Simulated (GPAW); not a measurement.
# BP (honeycomb monolayer): sheet polarisability

What do local fields do to the response of BP (honeycomb monolayer)?

Calculated with GPAW 26.7.0; PBE and many-body steps on it, plane waves.

### Step 1. Starting point

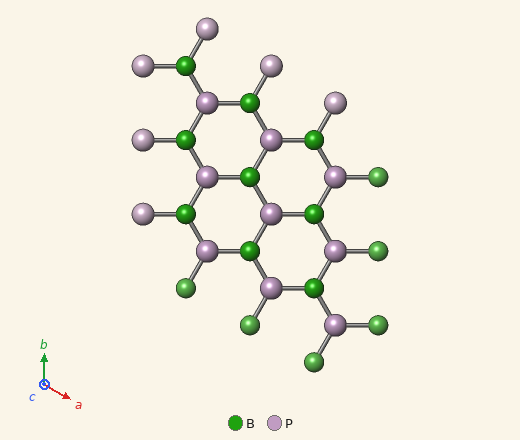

Start, viewed from above; boron green, phosphorus pink. 3×3×1 cells are drawn. Some periodic images of atoms are drawn too.

The cell holds 2 atoms: 1 B and 1 P. Cell: a = 3.216 Å, b = 3.216 Å, c = 11.400 Å, α = 90.0°, β = 90.0°, γ = 120.0°. Vacuum lies along c.

As a file:

```cif
data_structure
_symmetry_space_group_name_H-M 'P 1'
_symmetry_Int_Tables_number 1
_cell_length_a 3.2162
_cell_length_b 3.2162
_cell_length_c 11.4000
_cell_angle_alpha 90.000
_cell_angle_beta 90.000
_cell_angle_gamma 120.000
_cell_volume 102.12
loop_
_atom_site_label
_atom_site_type_symbol
_atom_site_fract_x
_atom_site_fract_y
_atom_site_fract_z
_atom_site_occupancy
B1 B 0.33333 0.66667 0.50000 1
P2 P 0.66667 0.33333 0.50000 1
```

The structure was relaxed with PBE. The runs that relaxed it are not among those shown.

### Step 2. Empty states on the mesh, 18×18×1 mesh, 52 bands

This step: GPAW 26.7.0; DFT, PBE, plane waves, PAW.

The sums over transitions need many empty states on a uniform mesh; this step solves for them.

run.py reads:

```python
import json
import numpy as np
from gpaw.mpi import world
from gpaw import GPAW

calc = GPAW('gs.gpw').fixed_density(kpts={'size': (18, 18, 1), 'gamma': True},
    nbands=60,
    convergence={'bands': 52},
    txt='nscf.txt')
calc.write('full.gpw', mode='all')
res = {}
kpts = calc.get_ibz_k_points()
res['kpts'] = kpts
res['eigenvalues'] = [calc.get_eigenvalues(kpt=k) for k in range(len(kpts))]
res['n_electrons'] = calc.get_number_of_electrons()

if world.rank == 0:
    with open('result.json', 'w') as f:
        json.dump(res, f, default=lambda x: x.tolist())
```

Started as:

```console
$ mpirun -n 8 gpaw python run.py
```

Numbers of over 12 decimals in the logs are rounded to 6 here.

The log of the run:

```text
Diagonalizing LCAO Hamiltonian
Converting LCAO to pw mode
convergence criteria:
- Maximum integral of absolute [eigenst]ate change: 4e-08 eV^2 / valence electron
maximum number of iterations: 100

SCF iterations
|iter     |     time |      energy | eigst |  dens |
|iter:   1|  |             | +4.32 |       |
|iter:   2|  |             | +2.93 |       |
|iter:   3|  |             | +1.80 |       |
[...]
|iter:  11|  |             | -6.84 |       |
|iter:  12|  |             | -7.34 |       |
|iter:  13|  |             | -7.72c|       |
SCF steps: 13
  __  _  _
 | _ |_)|_||  |
 |__||  | ||/\| - 26.7.0

Input parameters:
  mode=PW(ecut=600.0),
  convergence={'bands': 52},
  gpts=array([20, 20, 70]),
  kpts=MonkhorstPack(size=(18, 18, 1), gamma=True),
  maxiter=100,
  nbands=60,
  occupations=Occupations(name='fermi-dirac', width=0.001, fixmagmom=False),
  parallel={},
  xc=XC(name='PBE')
# Writing to full.gpw (mode='all')
  [... matrices ...]

timing:  # [seconds]
  Total: 0.136  # ━━━━━━━━━━━━━━━━━━━━━━━━━━━━━━━━━━━━━━━━━━━━━━━━━━━━━━━━━━━
```

It took 17 s on 8 MPI ranks of AMD EPYC 7R43, shared host; peak memory 1.6 GiB.

This step gave:

```
gap                                                           : 0.8981 eV
k of the valence top                                          : 0.3333, 0.3333, 0
k of the conduction bottom                                    : 0.3333, 0.3333, 0
least direct gap                                              : 0.8981 eV
k points computed                                             : 37
lowest point of the top converged band, above the valence top : 30.90 eV
```

On this mesh the gap is 0.898 eV.

### Step 3. RPA response

The response function is computed on a frequency grid, with local fields up to the given cutoff.

This step: linear response, RPA, on PBE, plane waves, PAW.

run.py reads:

```python
import json
import numpy as np
from gpaw.mpi import world
from gpaw.response.df import DielectricFunction

df = DielectricFunction('full.gpw',
    ecut=50,
    nbands=52,
    eta=0.2,
    frequencies={'type': 'nonlinear', 'domega0': 0.05, 'omega2': 10.0},
    intraband=False,
    truncation='2D',
    txt='df.txt')
res = {'optical': {}, 'eels': []}
for d in 'x':
    y0, y = df.get_polarizability(direction=d, xc='RPA', filename=None)
    res['optical'][d] = [y0.real, y0.imag, y.real, y.imag]
res['w'] = df.get_frequencies()
for q_c in [[0.0555555556, 0, 0], [0.2222222222, 0, 0], [0.5, 0, 0], [0.7777777778, 0, 0], [1.2222222222, 0, 0]]:
    res['eels'].append(df.get_eels_spectrum(q_c=q_c, xc='RPA', filename=None))

if world.rank == 0:
    with open('result.json', 'w') as f:
        json.dump(res, f, default=lambda x: x.tolist())
```

Started as:

```console
$ mpirun -n 8 gpaw python run.py
```

The log of the run:

```text
Using integrator: PointIntegrator
NonLinearFrequencyDescriptor(from 0.000 to 51.140 eV, 329 points)
Nonperiodic BCs:  [False False  True]
Using integrator: PointIntegrator
NonLinearFrequencyDescriptor(from 0.000 to 51.140 eV, 329 points)
Nonperiodic BCs:  [False False  True]

Calculating chi0 body with:
    Ground state adapter containing:
    Number of spins: 1
    Number of kpoints: 324
    Number of irreducible kpoints: 37
    Number of completely occupied states: 4
    Number of partially occupied states: 4
    Occupied states memory: 1.708984375 M / cpu

    Linear response parametrization:
    q_c: [0.0, 0.0, 0.0]
    Number of frequency points: 329
    Planewave cutoff: 50.0
    Number of bands: 52
    Number of planewaves: 79
    Broadening (eta): 0.2
    comm.size: 8
    kncomm.size: 8
    blockcomm.size: 1

    Memory estimate of potentially large arrays:
        chi0_wGG: 31.330704 M / cpu
Integrating chi0 body.

Symmetries of q_c:
    Direct symmetries (Uq -> q): 12
    Indirect symmetries (TUq -> q): 12
In total 24 allowed symmetries.

  [... matrices ...]
37 groups of equivalent kpoints. 88.580247% reduction.

Integral kind: spectral function

Calculating chi0 optical extensions with:
    Ground state adapter containing:
    Number of spins: 1
    Number of kpoints: 324
    Number of irreducible kpoints: 37
    Number of completely occupied states: 4
    Number of partially occupied states: 4
    Occupied states memory: 1.708984375 M / cpu

    Linear response parametrization:
    Number of frequency points: 329
    Planewave cutoff: 50.0
    Number of bands: 52
    Number of planewaves: 79
    Broadening (eta): 0.2
Integrating chi0 head and wings.

Symmetries of q_c:
    Direct symmetries (Uq -> q): 12
    Indirect symmetries (TUq -> q): 12
In total 24 allowed symmetries.

  [... matrices ...]
37 groups of equivalent kpoints. 88.580247% reduction.

Integral kind: spectral function wings

Calculating chi0 body with:
    Ground state adapter containing:
    Number of spins: 1
    Number of kpoints: 324
    Number of irreducible kpoints: 37
    Number of completely occupied states: 4
    Number of partially occupied states: 4
    Occupied states memory: 1.708984375 M / cpu

    Linear response parametrization:
    q_c: [0.0555555556, 0.0, 0.0]
    Number of frequency points: 329
    Planewave cutoff: 50.0
    Number of bands: 52
    Number of planewaves: 77
    Broadening (eta): 0.2
    comm.size: 8
    kncomm.size: 8
    blockcomm.size: 1

    Memory estimate of potentially large arrays:
        chi0_wGG: 29.764420 M / cpu
Integrating chi0 body.

Symmetries of q_c:
    Direct symmetries (Uq -> q): 4
    Indirect symmetries (TUq -> q): 0
In total 4 allowed symmetries.

  [... matrices ...]
171 groups of equivalent kpoints. 47.222222% reduction.

Integral kind: spectral function

[... 4 further calls ...]
```

Elapsed: 18 s, on 8 MPI ranks; peak memory 2.7 GiB.

This step gave:

- static polarisability of the sheet (Å): 4.899
- the same without local fields: 5.159

The static value is 4.90.

The Im polarisability of the sheet has structure finer than the step of the table below, so its rows give means over 2.5 eV, whole bins alone (the curve runs from 0 to 39.8 eV). Peaks (eV: height): xx, no local fields 1.40: 4.94, 2.40: 5.57, 6.80: 5.70; xx, local fields 1.40: 4.63, 2.40: 5.38, 6.80: 5.39.

RPA, broadening 0.2 eV. Im polarisability of the sheet against photon energy; means over each step:

```
photon energy (eV)  xx, no local fields (Å)  xx, local fields (Å)
               2.5                     3.30                  3.17
               5.0                    0.844                 0.742
               7.5                     3.04                  2.92
              10.0                    0.730                 0.751
              12.5                    0.301                 0.311
              15.0                    0.166                 0.166
              17.5                   0.0946                 0.114
              20.0                   0.0509                0.0765
              22.5                   0.0303                0.0400
              25.0                   0.0202                0.0225
              27.5                   0.0178                0.0170
              30.0                   0.0178                0.0162
              32.5                   0.0123                0.0113
              35.0                  0.00969                0.0105
              37.5                  0.00868                0.0106
```

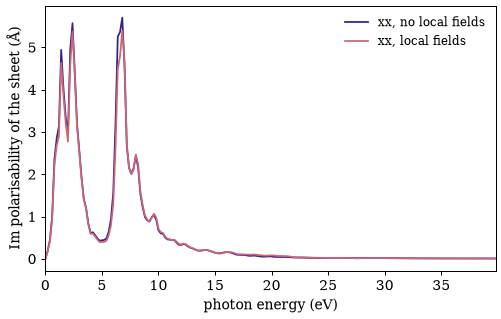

Im polarisability of the sheet against photon energy.

### Step 4. RPA response, local-field cutoff (18×18×1 mesh, 52 bands, screening to 15 eV, broadening 0.2 eV)

Changes to run.py since step 3:

```diff
@@ -6,3 +6,3 @@
 df = DielectricFunction('full.gpw',
-    ecut=50,
+    ecut=15,
     nbands=52,
@@ -18,3 +18,3 @@
 res['w'] = df.get_frequencies()
-for q_c in [[0.0555555556, 0, 0], [0.2222222222, 0, 0], [0.5, 0, 0], [0.7777777778, 0, 0], [1.2222222222, 0, 0]]:
+for q_c in [[0.5, 0, 0]]:
     res['eels'].append(df.get_eels_spectrum(q_c=q_c, xc='RPA', filename=None))
```

Started as:

```console
$ mpirun -n 8 gpaw python run.py
```

The log of the run:

```text
Using integrator: PointIntegrator
NonLinearFrequencyDescriptor(from 0.000 to 51.140 eV, 329 points)
Nonperiodic BCs:  [False False  True]
Using integrator: PointIntegrator
NonLinearFrequencyDescriptor(from 0.000 to 51.140 eV, 329 points)
Nonperiodic BCs:  [False False  True]

Calculating chi0 body with:
    Ground state adapter containing:
    Number of spins: 1
    Number of kpoints: 324
    Number of irreducible kpoints: 37
    Number of completely occupied states: 4
    Number of partially occupied states: 4
    Occupied states memory: 1.708984375 M / cpu

    Linear response parametrization:
    q_c: [0.0, 0.0, 0.0]
    Number of frequency points: 329
    Planewave cutoff: 15.0
    Number of bands: 52
    Number of planewaves: 7
    Broadening (eta): 0.2
    comm.size: 8
    kncomm.size: 8
    blockcomm.size: 1

    Memory estimate of potentially large arrays:
        chi0_wGG: 0.245987 M / cpu
Integrating chi0 body.

Symmetries of q_c:
    Direct symmetries (Uq -> q): 12
    Indirect symmetries (TUq -> q): 12
In total 24 allowed symmetries.

  [... matrices ...]
37 groups of equivalent kpoints. 88.580247% reduction.

Integral kind: spectral function

Calculating chi0 optical extensions with:
    Ground state adapter containing:
    Number of spins: 1
    Number of kpoints: 324
    Number of irreducible kpoints: 37
    Number of completely occupied states: 4
    Number of partially occupied states: 4
    Occupied states memory: 1.708984375 M / cpu

    Linear response parametrization:
    Number of frequency points: 329
    Planewave cutoff: 15.0
    Number of bands: 52
    Number of planewaves: 7
    Broadening (eta): 0.2
Integrating chi0 head and wings.

Symmetries of q_c:
    Direct symmetries (Uq -> q): 12
    Indirect symmetries (TUq -> q): 12
In total 24 allowed symmetries.

  [... matrices ...]
37 groups of equivalent kpoints. 88.580247% reduction.

Integral kind: spectral function wings

Calculating chi0 body with:
    Ground state adapter containing:
    Number of spins: 1
    Number of kpoints: 324
    Number of irreducible kpoints: 37
    Number of completely occupied states: 4
    Number of partially occupied states: 4
    Occupied states memory: 1.708984375 M / cpu

    Linear response parametrization:
    q_c: [0.5, 0.0, 0.0]
    Number of frequency points: 329
    Planewave cutoff: 15.0
    Number of bands: 52
    Number of planewaves: 12
    Broadening (eta): 0.2
    comm.size: 8
    kncomm.size: 8
    blockcomm.size: 1

    Memory estimate of potentially large arrays:
        chi0_wGG: 0.722900390625 M / cpu
Integrating chi0 body.

Symmetries of q_c:
    Direct symmetries (Uq -> q): 4
    Indirect symmetries (TUq -> q): 4
In total 8 allowed symmetries.

  [... matrices ...]
91 groups of equivalent kpoints. 71.913580% reduction.

Integral kind: spectral function
```

Elapsed: 7 s, on 8 MPI ranks; peak memory 2.1 GiB; 52 s of CPU time.

This step gave:

| Item | Value |
| --- | --- |
| static polarisability of the sheet (Å) | 5.159 |
| the same without local fields | 5.159 |

The static value is 5.16.

### Step 5. RPA response, fewer bands (18×18×1 mesh, 9 bands, screening to 50 eV, broadening 0.2 eV)

Changes to run.py since step 4:

```diff
@@ -6,4 +6,4 @@
 df = DielectricFunction('full.gpw',
-    ecut=15,
-    nbands=52,
+    ecut=50,
+    nbands=9,
     eta=0.2,
@@ -18,3 +18,3 @@
 res['w'] = df.get_frequencies()
-for q_c in [[0.5, 0, 0]]:
+for q_c in []:
     res['eels'].append(df.get_eels_spectrum(q_c=q_c, xc='RPA', filename=None))
```

Started as:

```console
$ mpirun -n 8 gpaw python run.py
```

The log of the run:

```text
Using integrator: PointIntegrator
NonLinearFrequencyDescriptor(from 0.000 to 23.274 eV, 238 points)
Nonperiodic BCs:  [False False  True]
Using integrator: PointIntegrator
NonLinearFrequencyDescriptor(from 0.000 to 23.274 eV, 238 points)
Nonperiodic BCs:  [False False  True]

Calculating chi0 body with:
    Ground state adapter containing:
    Number of spins: 1
    Number of kpoints: 324
    Number of irreducible kpoints: 37
    Number of completely occupied states: 4
    Number of partially occupied states: 4
    Occupied states memory: 1.708984375 M / cpu

    Linear response parametrization:
    q_c: [0.0, 0.0, 0.0]
    Number of frequency points: 238
    Planewave cutoff: 50.0
    Number of bands: 9
    Number of planewaves: 79
    Broadening (eta): 0.2
    comm.size: 8
    kncomm.size: 8
    blockcomm.size: 1

    Memory estimate of potentially large arrays:
        chi0_wGG: 22.664764 M / cpu
Integrating chi0 body.

Symmetries of q_c:
    Direct symmetries (Uq -> q): 12
    Indirect symmetries (TUq -> q): 12
In total 24 allowed symmetries.

  [... matrices ...]
37 groups of equivalent kpoints. 88.580247% reduction.

Integral kind: spectral function

Calculating chi0 optical extensions with:
    Ground state adapter containing:
    Number of spins: 1
    Number of kpoints: 324
    Number of irreducible kpoints: 37
    Number of completely occupied states: 4
    Number of partially occupied states: 4
    Occupied states memory: 1.708984375 M / cpu

    Linear response parametrization:
    Number of frequency points: 238
    Planewave cutoff: 50.0
    Number of bands: 9
    Number of planewaves: 79
    Broadening (eta): 0.2
Integrating chi0 head and wings.

Symmetries of q_c:
    Direct symmetries (Uq -> q): 12
    Indirect symmetries (TUq -> q): 12
In total 24 allowed symmetries.

  [... matrices ...]
37 groups of equivalent kpoints. 88.580247% reduction.

Integral kind: spectral function wings
```

Run time: 5.6 s. Hardware: 8 MPI ranks; peak memory 1.3 GiB.

Numbers from this step:

```yaml
static_polarisability_of_the_sheet_a: 4.777
the_same_without_local_fields: 5.078
```

### Step 6. RPA response, scissors (18×18×1 mesh, 52 bands, screening to 50 eV, broadening 0.2 eV)

Changes to run.py since step 5:

```diff
@@ -7,3 +7,3 @@
     ecut=50,
-    nbands=9,
+    nbands=52,
     eta=0.2,
@@ -12,2 +12,3 @@
     truncation='2D',
+    eshift=1.0,
     txt='df.txt')
```

Started as:

```console
$ mpirun -n 8 gpaw python run.py
```

The log of the run:

```text
Using integrator: PointIntegrator
NonLinearFrequencyDescriptor(from 0.000 to 51.140 eV, 329 points)
Nonperiodic BCs:  [False False  True]
Using integrator: PointIntegrator
NonLinearFrequencyDescriptor(from 0.000 to 51.140 eV, 329 points)
Nonperiodic BCs:  [False False  True]

Calculating chi0 body with:
    Ground state adapter containing:
    Number of spins: 1
    Number of kpoints: 324
    Number of irreducible kpoints: 37
    Number of completely occupied states: 4
    Number of partially occupied states: 4
    Occupied states memory: 1.708984375 M / cpu

[...]
Number of spins: 1
    Number of kpoints: 324
    Number of irreducible kpoints: 37
    Number of completely occupied states: 4
    Number of partially occupied states: 4
    Occupied states memory: 1.708984375 M / cpu

    Linear response parametrization:
    Number of frequency points: 329
    Planewave cutoff: 50.0
    Number of bands: 52
    Number of planewaves: 79
    Broadening (eta): 0.2
Integrating chi0 head and wings.

Symmetries of q_c:
    Direct symmetries (Uq -> q): 12
    Indirect symmetries (TUq -> q): 12
In total 24 allowed symmetries.

  [... matrices ...]
37 groups of equivalent kpoints. 88.580247% reduction.

Integral kind: spectral function wings
```

Elapsed: 7.9 s, on 8 MPI ranks; peak memory 2.4 GiB; 56 s of CPU time.

Numbers from this step:

| Item | Value |
| --- | --- |
| static polarisability of the sheet (Å) | 3.334 |
| the same without local fields | 3.484 |

The static value is 3.33.

### Step 7. RPA response, more bands than the file holds (18×18×1 mesh, 156 bands, screening to 30 eV, broadening 0.2 eV)

Changes to run.py since step 6:

```diff
@@ -6,4 +6,4 @@
 df = DielectricFunction('full.gpw',
-    ecut=50,
-    nbands=52,
+    ecut=30,
+    nbands=156,
     eta=0.2,
@@ -12,3 +12,2 @@
     truncation='2D',
-    eshift=1.0,
     txt='df.txt')
```

Started as:

```console
$ mpirun -n 8 gpaw python run.py
```

The log of the run:

```text

--- the script ended with ---
AssertionError: (156, 60)
```

Wall time 14 s (8 MPI ranks); peak memory 1.3 GiB.

The run stopped with an error after 14 s.

The fault put into this input: more bands than the file holds.

### Step 8. The runs together

Times are wall times on 8 MPI ranks of AMD EPYC 7R43, shared host, good to a factor of about two.

The polarisability of a sheet is α = (ε − 1) L / 4π, with L the height of the cell, and does not depend on L.

```
                                                                                             run  static polarisability (Å)  without local fields   time
                                                                                    RPA response                       4.90                  5.16   18 s
RPA response, local-field cutoff (18×18×1 mesh, 52 bands, screening to 15 eV, broadening 0.2 eV)                       5.16                  5.16    7 s
        RPA response, fewer bands (18×18×1 mesh, 9 bands, screening to 50 eV, broadening 0.2 eV)                       4.78                  5.08  5.6 s
          RPA response, scissors (18×18×1 mesh, 52 bands, screening to 50 eV, broadening 0.2 eV)                       3.33                  3.48  7.9 s
```

### Step 9. Results

| Property | Result |
| --- | --- |
| RPA response | static polarisability (Å) 4.90 |
| RPA response, local-field cutoff (18×18×1 mesh, 52 bands, screening to 15 eV, broadening 0.2 eV) | static polarisability (Å) 5.16 |
| RPA response, fewer bands (18×18×1 mesh, 9 bands, screening to 50 eV, broadening 0.2 eV) | static polarisability (Å) 4.78 |
| RPA response, scissors (18×18×1 mesh, 52 bands, screening to 50 eV, broadening 0.2 eV) | static polarisability (Å) 3.33 |

In the optical limit the electronic static polarisability (Å) is 4.90, against 5.16 without local fields. RPA response, local-field cutoff (18×18×1 mesh, 52 bands, screening to 15 eV, broadening 0.2 eV): static polarisability (Å) = 5.16. RPA response, fewer bands (18×18×1 mesh, 9 bands, screening to 50 eV, broadening 0.2 eV): static polarisability (Å) = 4.78. RPA response, scissors (18×18×1 mesh, 52 bands, screening to 50 eV, broadening 0.2 eV): static polarisability (Å) = 3.33. ε(0) converges slowly with a Γ-centred mesh, and this one is not shown settled. Unless a shift is named, the levels are those of the density functional, and only a kernel with a long-range part can bind an exciton.

[Paths, hosts, dates, memory and timing lines, banners, echoed tables and standing remarks are left out of the program output.]

[Logs are printed without paths, hosts, clocks, repeated set-up lines and the standing remarks that a program may print on its own settings, such as how far it seeks lower states.]

[Runs of the session that timed out or met a known fault of the program may be left out.]

[Hosts, paths, dates, database ids (printed as entryN), source tags and the programs' standing remarks are cut or masked in the printed files.]
